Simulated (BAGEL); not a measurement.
**CH4ClGeO (SMILES [CH3][Ge]([OH])[Cl]) at UHF/STO-3G (density fitting with cc-pvqz-jkfit)**

Aim: the energy change on altering one bond length of CH4ClGeO at UHF/STO-3G (density fitting with cc-pvqz-jkfit), from 2 runs. 

Program for the calculation: BAGEL 1.2.2.

2 further runs of the same task are left out: 1 that didn't finish, 1 set aside as unsound or not needed.

## (1) The system as given

The species is CH4ClGeO (8 atoms), meant as a doublet with charge 0. As SMILES, `[CH3][Ge]([OH])[Cl]`. Geometry: relaxed at PBE0-D4/def2-TZVP. This is one conformer, not always the lowest.

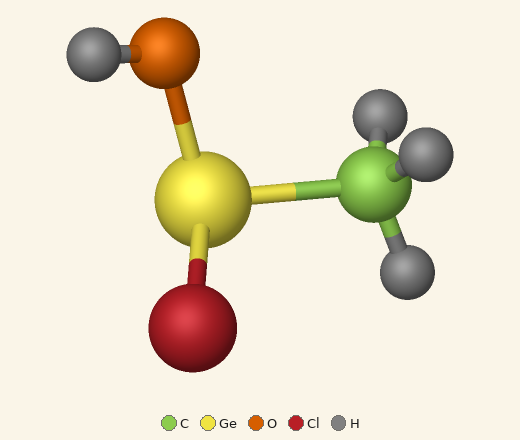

Viewed from a chosen angle; carbon green, germanium yellow, oxygen orange, chlorine red, hydrogen grey.

## (2) A single-point energy at UHF/STO-3G (density fitting with cc-pvqz-jkfit)

File job.json:

```json
{ "bagel" : [

{
  "title" : "molecule",
  "basis" : "sto-3g",
  "df_basis" : "cc-pvqz-jkfit",
  "angstrom" : true,
  "geometry" : [
    { "atom" : "C", "xyz" : [    0.070000,    1.235100,   -0.045900 ] },
    { "atom" : "Ge", "xyz" : [   -0.661500,   -0.553500,    0.272700 ] },
    { "atom" : "O", "xyz" : [    0.714600,   -1.504600,    0.880000 ] },
    { "atom" : "Cl", "xyz" : [   -1.247100,   -1.432100,   -1.639400 ] },
    { "atom" : "H", "xyz" : [    0.419500,    1.652400,    0.898100 ] },
    { "atom" : "H", "xyz" : [    0.906900,    1.122600,   -0.737600 ] },
    { "atom" : "H", "xyz" : [   -0.694800,    1.876200,   -0.480900 ] },
    { "atom" : "H", "xyz" : [    0.584600,   -2.453200,    0.797100 ] }
  ]
},
{
  "title" : "uhf",
  "nopen" : 1
},
{
  "title" : "print",
  "file" : "orbitals.molden",
  "orbitals" : true
}

]}
```

Started as:

```bash
BAGEL_NUM_THREADS=1 BAGEL job.json > job.out
```

What it wrote:

```text
* using 1 threads per process

  ===============================================================
  ===============================================================

  *** Geometry ***

  { "atom" : "C", "xyz" : [      0.132281,      2.334001,     -0.086738 ] },
  { "atom" : "Ge", "xyz" : [     -1.250054,     -1.045963,      0.515328 ] },
  { "atom" : "O", "xyz" : [      1.350398,     -2.843282,      1.662959 ] },
  { "atom" : "Cl", "xyz" : [     -2.356677,     -2.706277,     -3.098017 ] },
  { "atom" : "H", "xyz" : [      0.792740,      3.122583,      1.697163 ] },
  { "atom" : "H", "xyz" : [      1.713793,      2.121407,     -1.393862 ] },
  { "atom" : "H", "xyz" : [     -1.312982,      3.545504,     -0.908769 ] },
  { "atom" : "H", "xyz" : [      1.104734,     -4.635876,      1.506301 ] },

  Number of auxiliary basis functions:      782

  Since a DF basis is specified, we compute 2- and 3-index integrals:
    o Being stored without compression. Storage requirement is 0.011 GB

  Number of basis functions:       41
  Number of electrons      :       67

    * METHOD: MOLECULE                             0.69

  *** Open-shell HF ***

  === Nuclear Repulsion ===
   363.2857536708

      * DIIS with orbital gradients will be used.

  === UHF iteration (sto-3g) ===
      0      -2619.87260902          0.02013540           0.19
      1      -2619.94465227          0.00721586           0.18
      2      -2619.95400393          0.00275388           0.18
      3      -2619.95548633          0.00079663           0.17
      4      -2619.95600966          0.00023065           0.16
      5      -2619.95609148          0.00005586           0.21
      6      -2619.95610069          0.00002199           0.24
      7      -2619.95610273          0.00001103           0.20
      8      -2619.95610360          0.00000400           0.21
      9      -2619.95610373          0.00000197           0.20
     10      -2619.95610376          0.00000082           0.20
     11      -2619.95610377          0.00000044           0.19
     12      -2619.95610377          0.00000015           0.20
     13      -2619.95610377          0.00000007           0.19
     14      -2619.95610377          0.00000005           0.19
     15      -2619.95610377          0.00000002           0.17
     16      -2619.95610377          0.00000001           0.19
     17      -2619.95610377          0.00000000           0.21
    * SCF iteration converged.

    * S^2 (UHF) is 0.7555

    * Permanent dipole moment:
           (    0.107962,    -0.311303,    -1.014042) a.u.

    * METHOD: UHF                                  3.68

    * METHOD: PRINT                                0.00

  ===============================================================
```

It took 4.8 s on 1 thread of Intel Xeon Platinum 8488C (Sapphire Rapids), shared host; peak memory 0.11 GiB.

## (3) The distorted shape

File input.json:

```json
{ "bagel" : [

{
  "title" : "molecule",
  "basis" : "sto-3g",
  "df_basis" : "cc-pvqz-jkfit",
  "angstrom" : "true",
  "geometry" : [
    { "atom" : "C", "xyz" : [   -0.342823,    1.520425,   -0.228087 ] },
    { "atom" : "Ge", "xyz" : [   -1.074323,   -0.268175,    0.090513 ] },
    { "atom" : "O", "xyz" : [    0.714600,   -1.504600,    0.880000 ] },
    { "atom" : "Cl", "xyz" : [   -1.659923,   -1.146775,   -1.821587 ] },
    { "atom" : "H", "xyz" : [    0.006677,    1.937725,    0.715913 ] },
    { "atom" : "H", "xyz" : [    0.494077,    1.407925,   -0.919787 ] },
    { "atom" : "H", "xyz" : [   -1.107623,    2.161525,   -0.663087 ] },
    { "atom" : "H", "xyz" : [    0.584600,   -2.453200,    0.797100 ] }
  ]
},
{
  "title" : "uhf",
  "nopen" : 1
},
{
  "title" : "print",
  "file" : "orbitals.molden",
  "orbitals" : "true"
}

]}
```

Started as:

```bash
BAGEL_NUM_THREADS=1 BAGEL input.json > input.out
```

What it wrote:

```text
* using 1 threads per process

  ===============================================================
  ===============================================================

  *** Geometry ***

  { "atom" : "C", "xyz" : [     -0.647842,      2.873187,     -0.431022 ] },
  { "atom" : "Ge", "xyz" : [     -2.030176,     -0.506777,      0.171045 ] },
  { "atom" : "O", "xyz" : [      1.350398,     -2.843282,      1.662959 ] },
  { "atom" : "Cl", "xyz" : [     -3.136800,     -2.167091,     -3.442301 ] },
  { "atom" : "H", "xyz" : [      0.012618,      3.661770,      1.352879 ] },
  { "atom" : "H", "xyz" : [      0.933670,      2.660593,     -1.738146 ] },
  { "atom" : "H", "xyz" : [     -2.093104,      4.084690,     -1.253053 ] },
  { "atom" : "H", "xyz" : [      1.104734,     -4.635876,      1.506301 ] },

  Number of auxiliary basis functions:      782

  Since a DF basis is specified, we compute 2- and 3-index integrals:
    o Being stored without compression. Storage requirement is 0.011 GB

  Number of basis functions:       41
  Number of electrons      :       67

    * METHOD: MOLECULE                             0.67

  *** Open-shell HF ***

  === Nuclear Repulsion ===
   339.8816122830

      * DIIS with orbital gradients will be used.

  === UHF iteration (sto-3g) ===
      0      -2619.65625268          0.03012604           0.21
      1      -2619.74449145          0.02752336           0.18
      2      -2619.82215025          0.01466765           0.18
      3      -2619.85726677          0.00213787           0.17
      4      -2619.86580347          0.00155413           0.17
      5      -2619.87343865          0.00140200           0.17
      6      -2619.87515368          0.00139564           0.16
      7      -2619.87636099          0.00139651           0.20
      8      -2619.88272273          0.00166373           0.19
      9      -2619.88695796          0.00053757           0.23
     10      -2619.88756086          0.00017552           0.27
     11      -2619.88743572          0.00028241           0.27
     12      -2619.88760554          0.00009451           0.27
     13      -2619.88762406          0.00004164           0.29
     14      -2619.88762611          0.00003856           0.29
     15      -2619.88763151          0.00002970           0.28
     16      -2619.88763722          0.00001347           0.28
     17      -2619.88763817          0.00000459           0.27
     18      -2619.88763832          0.00000175           0.30
     19      -2619.88763834          0.00000114           0.28
     20      -2619.88763836          0.00000053           0.28
     21      -2619.88763836          0.00000019           0.28
     22      -2619.88763836          0.00000010           0.28
     23      -2619.88763836          0.00000006           0.26
     24      -2619.88763836          0.00000004           0.27
     25      -2619.88763836          0.00000002           0.24
     26      -2619.88763836          0.00000001           0.16
     27      -2619.88763836          0.00000001           0.16
    * SCF iteration converged.

    * S^2 (UHF) is 0.9958

    * Permanent dipole moment:
           (   -0.387948,    -0.176431,    -0.921730) a.u.

    * METHOD: UHF                                  6.78

    * METHOD: PRINT                                0.00

  ===============================================================
```

Wall time 7.8 s (1 thread of Intel Xeon Platinum 8488C (Sapphire Rapids), shared host); peak memory 0.11 GiB.

## (4) What came out

At UHF/STO-3G (density fitting with cc-pvqz-jkfit):

| quantity | value |
| --- | --- |
| first shape: total energy | -2619.95610 Eh |
| first shape: dipole moment | 2.71 D |
| first shape: ⟨S²⟩ | 0.755 |
| distorted shape: total energy | -2619.88764 Eh |
| distorted shape: dipole moment | 2.58 D |
| distorted shape: ⟨S²⟩ | 0.996 |
| energy change with the Ge2–O3 bond stretched from 1.780 to 2.313 Å | 1.863 eV |

**Reading.** With the Ge2–O3 bond stretched from 1.780 to 2.313 Å the energy rises by 1.86 eV (43 kcal/mol). The first shape isn't relaxed at this level, so the change isn't measured from a minimum. The minimal basis adds a large error of its own. ⟨S²⟩ (distorted shape) is 1.00 where a pure doublet has 0.75: the reference is spin-contaminated.
